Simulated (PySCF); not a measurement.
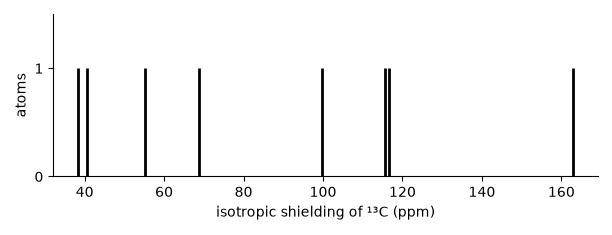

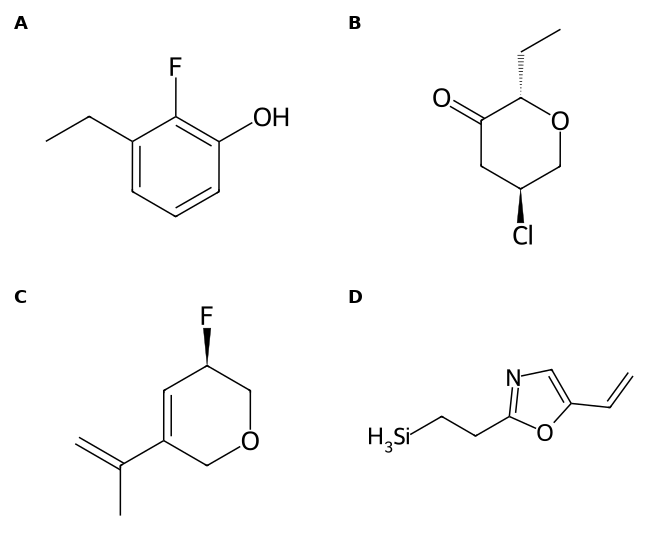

The sticks are computed shieldings of one of the molecules, for one fixed geometry (GFN2-xTB) with near-equal lines merged to their mean. Low shielding means a high chemical shift. Method: GIAO PBE0/pcSseg-1 NMR shielding, non-relativistic, gas phase (PySCF 2.14.0).

Question: Match the spectrum to a structure.

Answer: C, `C=C(C)C1=C[C@@H](F)COC1`. Its 8 C atoms give lines at 38.3, 40.6, 55.2, 68.8, 99.8, 115.7, 116.5, 162.9 ppm.

The geometry is semi-empirical. Around Si such bond lengths and angles can be off by a tenth of an ångström or more and by several degrees, and values that hang on the shape move with them.

Timing: 4 timed runs behind this (PBE0/pcSseg-1 NMR shielding; inputs of 19 to 21 atoms) needed 39 to 51 s of wall time each, on one thread of Arm Neoverse V2. The hosts were shared, so the times are rough.
